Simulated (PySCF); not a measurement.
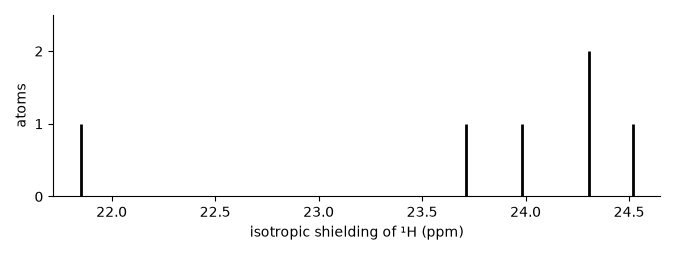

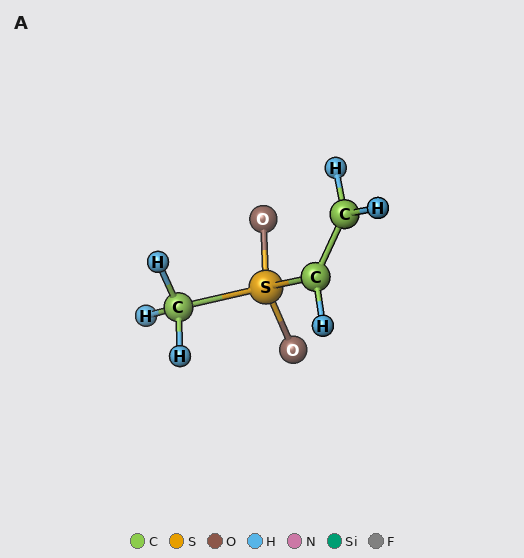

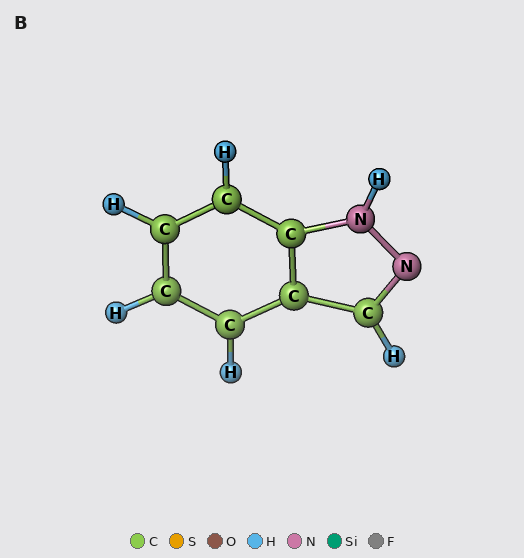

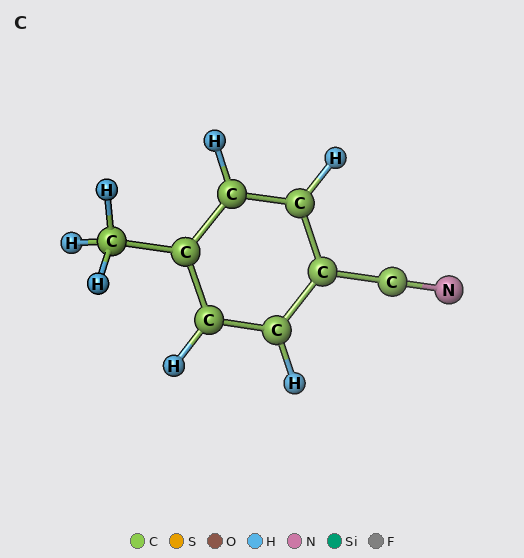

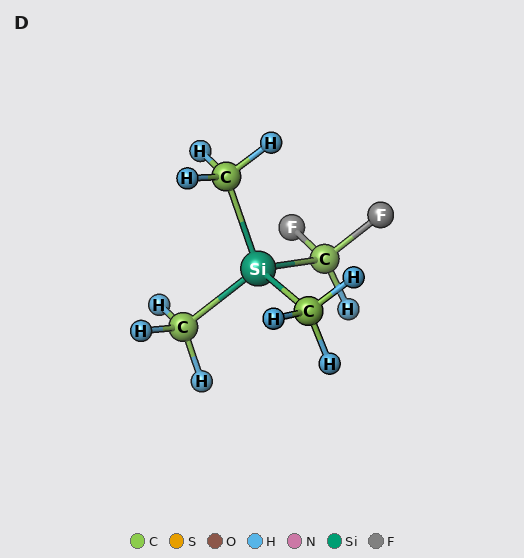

The sticks are computed shieldings of one of the molecules, for one fixed geometry (PBE0-D3(BJ)/def2-TZVP) without averaging over rotations. Low shielding means a high chemical shift. Method: GIAO WP04/pcSseg-2 NMR shielding, non-relativistic, IEF-PCM chloroform (PySCF 2.14.0).

**Which molecule gives this pattern?**

B, `c1ccc2[nH]ncc2c1`. Its 6 H atoms give lines at 21.85, 23.71, 23.98, 24.30 (2 atoms), 24.52 ppm.

Cost: 4 timed runs behind this (WP04/pcSseg-2 NMR shielding; inputs of 12 to 17 atoms) took 73 s to 3.6 min of wall time each, on 2 threads of Intel Xeon at 2.5 GHz. The hosts were shared, so the times are rough.
